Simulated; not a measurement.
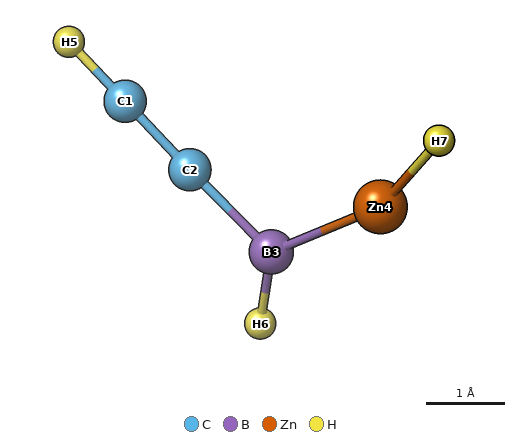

This is the input geometry for a relaxation of C2H3BZn. The picture is a ball-and-stick view, seen from a free direction.

The start comes from GFN2-xTB.

All numbers below come from an electronic-structure code, RKS PBE0-D4/def2-TZVP.

The input:
```yaml
crystal:
  periodic: [false, false, false]
  atoms:
    - {symbol: C, position_ang: [-1.899530, 0.029420, -0.244170]}
    - {symbol: C, position_ang: [-0.828060, -0.107930, 0.306380]}
    - {symbol: B, position_ang: [0.512540, -0.256490, 0.937200]}
    - {symbol: Zn, position_ang: [1.928520, 0.181780, -0.483430]}
    - {symbol: H, position_ang: [-2.832730, 0.142050, -0.717440]}
    - {symbol: H, position_ang: [0.532090, -0.577770, 2.062170]}
    - {symbol: H, position_ang: [2.587170, 0.588930, -1.860710]}
basis:
  gaussian: {orbitals: def2-TZVP}
hamiltonian: {xc: pbe0, dispersion: d4}
relax: {f_tol: 0.005, max_steps: 150}
```

Launched with:
```bash
dft run in.yaml --threads 2 --pin off --events-out ev --progress --plain --max-ram 4352MiB
```

Q: Where does the relaxation end?

A: Over 8 accepted moves (9 points after the start) the energy falls by 2.70 kcal/mol. Largest force component: 0.6 eV/Å at the start, 0.00075 eV/Å at the end. The line search rejected the trial step at point 3 of the run, counted from 0. The atom that moves furthest after the best rigid fit is H7 (0.60 Å). By element the largest moves are H 0.60 Å, C 0.24 Å, B 0.23 Å, Zn 0.15 Å. Near-neighbour distances that change, for instance: B3–H6 1.170 → 1.198 Å, B3–Zn4 2.053 → 2.079 Å, Zn4–H7 1.580 → 1.557 Å, C1–H5 1.052 → 1.066 Å. Among the angles between lasting bonds that change: B3–Zn4–H7 161.0° → 179.9°, Zn4–B3–H6 135.4° → 122.9°, C2–B3–Zn4 107.8° → 120.0°.

History of the run:

```csv
step,"E − E(0), kcal/mol","largest force component, eV/Å",note
0,0.00,0.5960,
1,-1.52,0.2891,
2,-2.25,0.2097,
3,-0.59,1.1166,rejected
4,-2.50,0.0712,
5,-2.65,0.0680,
6,-2.69,0.1094,
7,-2.70,0.0260,
8,-2.70,0.0087,
9,-2.70,0.0008,
```

The structure at the end:

```xyz
7

C    -2.1144   -0.0076   -0.1372
C    -0.9765   -0.1004    0.2750
B     0.4467   -0.1963    0.7209
Zn    1.9850    0.2197   -0.6146
H    -3.1181    0.0702   -0.4869
H     0.6423   -0.5173    1.8589
H     3.1351    0.5316   -1.6161
```

After the run, drawn alike:

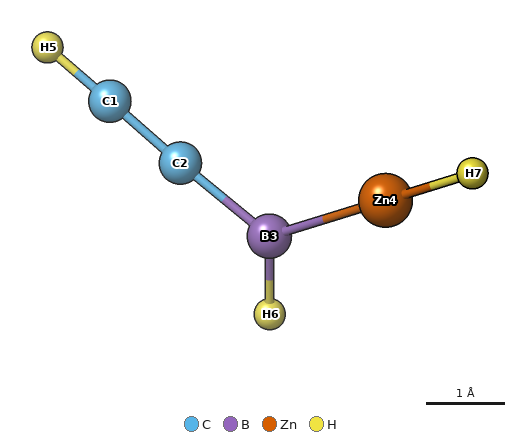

Timing: the PBE0-D4/def2-TZVP relaxation behind this (7 atoms in its input) took 38 s of wall time on 2 threads of Arm Neoverse V2. The host was shared with other jobs. The program was a development build.
